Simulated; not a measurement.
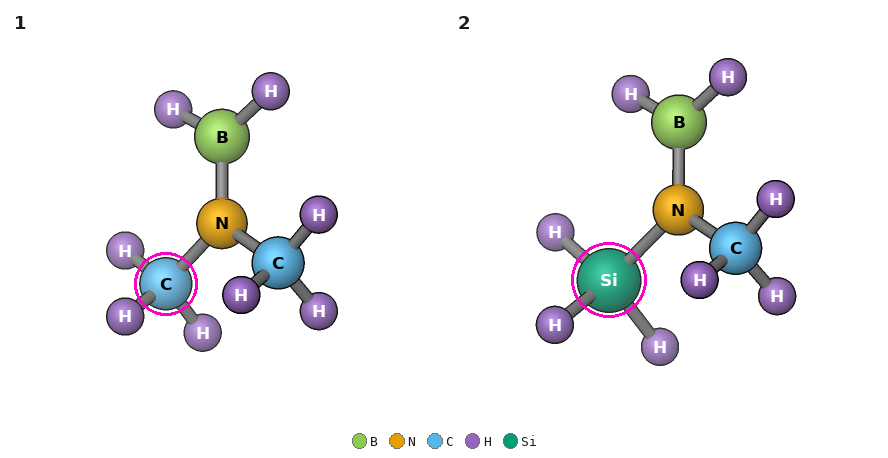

2 molecules with one skeleton, seen from the same side and at one scale; the atom that differs is circled. Each species is neutral and a spin singlet. Computed geometries: PBE0-D4/def2-TZVP optimisations, one conformation each. Properties computed with an electronic-structure code.

One atom differs, called X below: C in panel 1, Si in panel 2. Their formulas are C2H8BN (`BN(C)C`), CH8BNSi (`BN(C)[SiH3]`).

### In which is the dipole moment larger (ωB97M-V/def2-TZVPP)?

In panel 1 (X = C).

### In which is the length of X–N larger (PBE0-D4/def2-TZVP)?

In panel 2 (X = Si).

Give the values. With PBE0-D4/def2-TZVP: mean length of X–H (Å), length of X–N (Å), mean angle H–X–H (°). With PBE0-D4/def2-TZVPP: HOMO energy (Kohn–Sham orbital) (eV), HOMO–LUMO gap (eV). With ωB97M-V/def2-TZVPP: dipole moment (D).

```csv
quantity,1 (C),2 (Si),2 − 1
mean length of X–H (Å),1.094,1.485,+0.391
length of X–N (Å),1.445,1.751,+0.306
mean angle H–X–H (°),108.4,109.6,+1.2
HOMO energy (Kohn–Sham orbital) (eV),−7.44,−8.02,−0.58
HOMO–LUMO gap (eV),7.60,7.88,+0.28
dipole moment (D),1.97,1.45,−0.52
```

Wall times with 12 atoms in the input: PBE0-D4/def2-TZVPP single point (2 runs), 4.9 to 6 s each; wB97M-V/def2-TZVPP single point (2 runs), 21 to 23 s each; PBE0-D4/def2-TZVP relaxation (2 runs), 36 to 52 s each. They ran on 2 threads (processor not recorded). Each time covers all that its run computed. The program was a development build.
